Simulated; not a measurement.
# Simulated STM of Re(0001)-(2x1)-Ce surface alloy, part 3 of 3

What would an STM show on Re(0001)-(2x1)-Ce surface alloy at several biases?

Plane-wave DFT, PBE, built-in PAW (the session's first sound run).

So far, work function, upper face (eV): step 2 (relaxing the slab) 2.70; step 3 (band densities for the images) 2.70.

### 4. A changed input

Level of this step: plane-wave DFT, PBE, built-in PAW; Tersoff-Hamann images.

A run with a changed input: it repeats the earlier run that gave the images with kpoints.mp_grid.grid from [12, 24, 1] to [3, 6, 1]; its output block differs too.

The input, input.yaml:

```yaml
crystal:
  lattice:
    - [5.52, 0.0, 0.0]
    - [1.38, 2.3902301144, 0.0]
    - [0.0, 0.0, 24.8341]
  atoms:
    - { symbol: Re, position: [0.33333333, 0.66666667, 0.3422713124] }
    - { symbol: Re, position: [0.83333333, 0.66666667, 0.3422713124] }
    - { symbol: Re, position: [0.0, 0.0, 0.4320148505] }
    - { symbol: Re, position: [0.5, 0.0, 0.4320148505] }
    - { symbol: Re, position: [0.3419793924, 0.6583434756, 0.5232275365] }
    - { symbol: Re, position: [0.82808682, 0.6722023246, 0.5224680585] }
    - { symbol: Re, position: [0.0109743719, -0.0106905753, 0.6060582929] }
    - { symbol: Ce, position: [0.4918574864, 0.0081504444, 0.6460701567] }
kpoints:
  mp_grid: { grid: [3, 6, 1] }
hamiltonian:
  xc: pbe
scf:
  occupations: { method: fermi_dirac, width: 0.05 }
  convergence: { dr2_threshold: 1.0e-09 }
  n_extra_bands: 18
efield:
  axis: 3
  dipole_correction: true
  ramp_position: 0.97
  ramp_width: 0.06
output:
  band_densities: [{ e_range: [-0.4, 0] }, { e_range: [0, 0.4] }]
  write_potential: true
  write_density: true
  volumetric_format: npy
```

Run with:

```bash
> dft run input.yaml --threads 2 --pin off --max-ram 3072MiB --backend cpu --events-out ev --progress --plain --runs-dir out
```

Numbers of over 12 decimals in the logs are rounded to 6 here.

The program printed:

```text
[...]
Crystal: 8 atoms, lattice volume = 327.663 Å³
Basis set: ecut = 420 eV, 6381 PW (Γ)
Bands: 77, of which v1, the nominal top of the filled ones, is band 59 counted from 1 (58 counted from 0)
Symmetry: 1 space group operations
[...]
k-points: 10 of 18 (time reversal used)
[...]
SCF iter   1: F=—  HF=-82648.007369 eV  |F-HF|=—  |Δ(HF+E_count)|=         —  Δρ=2.02e-2  dr2=1.76e1  ethr=1.77e-3  p=0.154 e·Å  D=8.49e-2 V/Å  ΔV_dip=-2.11 eV  dr2_dipole=6.92e0  V_vac-E_F(+/−)=2.81/4.92 eV  ⟨swp⟩=9.2  Hψ=3674  notcnv=0  defer=4
[...]
SCF iter  16: F=-82647.794682 eV  HF=-82647.794682 eV  |F-HF|=1.02e-10  |Δ(HF+E_count)|=  1.16e-10  Δρ=2.16e-7  dr2=2.16e-10  ethr=1.00e-12  p=0.171 e·Å  D=9.45e-2 V/Å  ΔV_dip=-2.35 eV  dr2_dipole=1.58e-11  V_vac-E_F(+/−)=2.70/5.05 eV  ⟨swp⟩=12.4  Hψ=1764  notcnv=0
SCF 1 converged in 16 iterations: F = -82647.794682 eV  dr2 = 2.16e-10
[...]
SCF converged after 16 iterations
Free energy (F): -82647.794682 eV
[...]
Internal energy: -82647.698397 eV  (E = F + TS)
E sigma→0 (E₀):  -82647.746540 eV
Entropy (-TS):   -0.096285 eV (-12.036 meV/atom)
Fermi energy:    6.568437 eV
Dipole field:    D = 0.094460 V/Å  (p = 0.171047 e·Å, saw-weighted, corrected)
Work function:   Φ+ = 2.7004 eV   Φ− = 5.0463 eV
[...]
--- Band table (eV; the first three rows and the last of 10) ---
  k-point 0: bands = [... 55 lower, 6.0549, 6.3594, 6.3675, 6.7256, 6.8405, 6.9016, 6.9419, 7.0910, ... 14 higher]
  k-point 1: bands = [... 55 lower, 5.9192, 6.0229, 6.1733, 6.2611, 6.5333, 6.7350, 6.7848, 6.9904, ... 14 higher]
  k-point 2: bands = [... 55 lower, 6.0468, 6.1473, 6.3926, 6.6280, 6.7939, 7.0288, 7.1286, 7.3814, ... 14 higher]
  k-point 9: bands = [... 55 lower, 6.1392, 6.2318, 6.3966, 6.5419, 6.7883, 6.8866, 6.9079, 7.0381, ... 14 higher]
--- Band densities, each state counted as filled ---
  window                                       electrons  max residual (eV)  cut levels
  e_range: [-0.4, 0]                            4.000000             5.0e-6           0
  e_range: [0, 0.4]                             4.777778             1.6e-5           0
```

Run time: 7.9 s. Hardware: 2 threads of AMD EPYC 9R45, shared host; peak memory 0.81 GiB; 15 s of CPU time.

```csv
quantity,this run,earlier run,difference
"work function, upper face (eV)",2.700,2.703,-0.0030
"work function, lower face (eV)",5.046,5.064,-0.018
dipole along the normal (e·Å),0.1710,0.1721,-0.0011
decay constant at -0.4 V (Å⁻¹),0.8175,0.8504,-0.033
"corrugation at -0.4 V, setpoint from 3.5 Å (Å)",0.1206,0.1720,-0.051
decay constant at +0.4 V (Å⁻¹),0.8993,0.8170,0.082
"corrugation at +0.4 V, setpoint from 3.5 Å (Å)",0.4580,0.3226,0.14
```

What moves beyond 0.01 in its unit (for the dipole 0.5 % and 5e-5 e·Å, for corrugations under 0.1 Å a tenth of their size): corrugation at +0.4 V, setpoint from 3.5 Å (+0.135 Å), decay constant at +0.4 V (+0.0823 Å⁻¹), corrugation at -0.4 V, setpoint from 3.5 Å (-0.0514 Å), decay constant at -0.4 V (-0.0328 Å⁻¹) and work function, lower face (-0.0176 eV), among others.

The change shows in the results, which are not taken further.

### 5. The same run with other settings: efield.amplitude = -0.3

Another changed input: it repeats the earlier run that gave the images with efield.amplitude to -0.3; its output block differs too.

input.yaml, as its differences from that of step 4:

```diff
@@ -15,3 +15,3 @@
 kpoints:
-  mp_grid: { grid: [3, 6, 1] }
+  mp_grid: { grid: [12, 24, 1] }
 hamiltonian:
@@ -27,2 +27,3 @@
   ramp_width: 0.06
+  amplitude: -0.3
 output:
```

The program printed:

```text
[...]
Crystal: 8 atoms, lattice volume = 327.663 Å³
Basis set: ecut = 420 eV, 6381 PW (Γ)
Bands: 77, of which v1, the nominal top of the filled ones, is band 59 counted from 1 (58 counted from 0)
Symmetry: 1 space group operations
[...]
k-points: 146 of 288 (time reversal used)
[...]
SCF iter   1: F=—  HF=-82653.077532 eV  |F-HF|=—  |Δ(HF+E_count)|=         —  Δρ=6.85e-2  dr2=1.76e2  ethr=3.10e-3  p=-0.243 e·Å  D=-1.34e-1 V/Å  ΔV_dip=3.33 eV  dr2_dipole=7.08e1  V_vac-E_F(+/−)=6.02/9.52 eV  ⟨swp⟩=9.7  Hψ=56882  notcnv=0  defer=31
[...]
SCF iter  16: F=-82647.758508 eV  HF=-82647.758508 eV  |F-HF|=1.02e-10  |Δ(HF+E_count)|=  8.59e-10  Δρ=1.99e-7  dr2=2.08e-10  ethr=1.00e-12  p=-0.088 e·Å  D=-4.87e-2 V/Å  ΔV_dip=1.21 eV  dr2_dipole=2.60e-13  V_vac-E_F(+/−)=1.05/6.67 eV  ⟨swp⟩=15.5  Hψ=40811  notcnv=0
SCF 1 converged in 16 iterations: F = -82647.758508 eV  dr2 = 2.08e-10
[...]
SCF converged after 16 iterations
Free energy (F): -82647.758508 eV
[...]
Internal energy: -82647.670303 eV  (E = F + TS)
E sigma→0 (E₀):  -82647.714406 eV
Entropy (-TS):   -0.088205 eV (-11.026 meV/atom)
Fermi energy:    6.566095 eV
Dipole field:    D = -0.048735 V/Å  (p = -0.088248 e·Å, saw-weighted, corrected)
Work function:   not extracted (applied field tilts the vacuum); planar V_es + V_field profile in the machine report
[...]
--- Band table (eV; the first three rows and the last of 146) ---
  k-point 0: bands = [... 55 lower, 5.9866, 6.2846, 6.3218, 6.7270, 6.8255, 6.8597, 6.9192, 7.0137, ... 14 higher]
  k-point 1: bands = [... 55 lower, 6.0101, 6.2412, 6.3535, 6.6122, 6.7181, 6.8446, 6.9111, 7.0834, ... 14 higher]
  k-point 2: bands = [... 55 lower, 5.9340, 6.1568, 6.2800, 6.4062, 6.6896, 6.7973, 6.8707, 7.1239, ... 14 higher]
  k-point 145: bands = [... 55 lower, 5.5186, 5.8733, 6.1946, 6.4730, 6.8070, 7.0739, 7.0760, 7.3242, ... 14 higher]
--- Band densities, each state counted as filled ---
  window                                       electrons  max residual (eV)  cut levels
  e_range: [-0.4, 0]                            4.159722             6.3e-6           0
  e_range: [0, 0.4]                             5.555556             5.1e-5           0
```

The job ended after 1.9 min (2 threads; peak memory 2.4 GiB).

Numbers from this step:

* energy at zero smearing: -82647.7144 eV
* dipole along the normal: -0.08825 e·Å
* decay constant at -0.4 V: 0.7025 Å⁻¹
* decay constant at +0.4 V: 0.6358 Å⁻¹

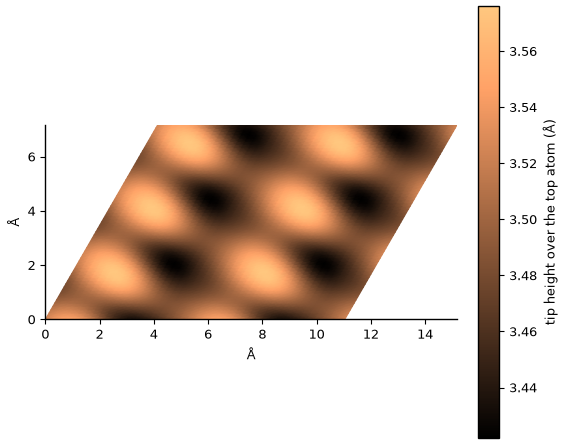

Tip height over the top atom over a1 and a2. Constant current at the density 4.206e-04 e/Å^3, sample bias -0.4 V. The cell is repeated, with its origin at the lower left corner.

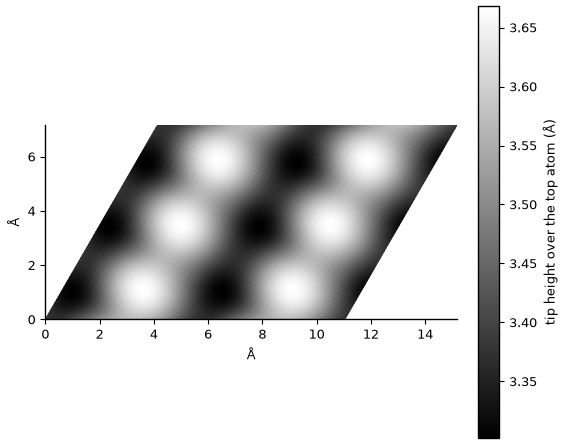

Tip height over the top atom over a1 and a2. Constant current at the density 5.335e-04 e/Å^3, sample bias +0.4 V. The cell is repeated, with its origin at the lower left corner.

```csv
quantity,this run,earlier run,difference
dipole along the normal (e·Å),-0.08825,0.1721,-0.26
decay constant at -0.4 V (Å⁻¹),0.7025,0.8504,-0.15
"corrugation at -0.4 V, setpoint from 3.5 Å (Å)",0.1561,0.1720,-0.016
decay constant at +0.4 V (Å⁻¹),0.6358,0.8170,-0.18
"corrugation at +0.4 V, setpoint from 3.5 Å (Å)",0.3689,0.3226,0.046
```

The applied field differs between the two, so the dipoles differ in any case.

Besides the dipole, what moves beyond 0.01 in its unit (for the dipole 0.5 % and 5e-5 e·Å, for corrugations under 0.1 Å a tenth of their size): decay constant at +0.4 V (-0.181 Å⁻¹), decay constant at -0.4 V (-0.148 Å⁻¹), corrugation at +0.4 V, setpoint from 3.5 Å (+0.0462 Å) and corrugation at -0.4 V, setpoint from 3.5 Å (-0.0159 Å).

### 6. Results

| Quantity | Value |
| --- | --- |
| work function | 2.70 eV |
| filled states, sample bias -0.05 V, setpoint the mean density at 3.5 Å | corrugation 0.33 Å, highest 0.9 Å off the nearest upper atom (Re) |
| filled states, sample bias -0.4 V, setpoint the mean density at 3.5 Å | corrugation 0.17 Å, highest 1.1 Å off the nearest upper atom (Re) |
| filled states, sample bias -1.2 V, setpoint the mean density at 3.5 Å | corrugation 0.20 Å, highest over Re |
| empty states, sample bias +0.05 V, setpoint the mean density at 3.5 Å | corrugation 0.26 Å, highest 1.4 Å off the nearest upper atom (Ce) |
| empty states, sample bias +0.4 V, setpoint the mean density at 3.5 Å | corrugation 0.32 Å, highest 1.4 Å off the nearest upper atom (Ce) |
| empty states, sample bias +1.2 V, setpoint the mean density at 3.5 Å | corrugation 0.49 Å, highest 1.3 Å off the nearest upper atom (Ce) |

The bright spots lie over a point to the side of Re or, by bias and height, over a site between the upper atoms or, by bias and height, over Re in the filled states and over a site between the upper atoms in the empty states, with corrugations from 0.17 to 0.49 Å. Between 3 and 5 Å the density falls as exp(−2κz) with κ from 0.62 to 0.97 Å⁻¹, so the current drops by a factor of 3.5 to 6.9 per ångström. Windows of 0.1 eV or less hold few states of the mesh, so their images are sensitive to sampling. The Tersoff-Hamann model takes an s-wave tip and leaves out forces between tip and sample. The in-plane cell was held at the value typed in, not relaxed. The main runs have no spin polarisation; a magnetic state could lie lower and would change these results. Spin-orbit coupling is left out, which matters for the bands of elements this heavy.

[Logs are printed without paths, hosts, clocks, repeated set-up lines and the standing remarks that a program may print on its own settings, such as how far it seeks lower states.]

[Hosts, paths, dates, database ids (printed as entryN), source tags and the programs' standing remarks are cut or masked in the printed files.]
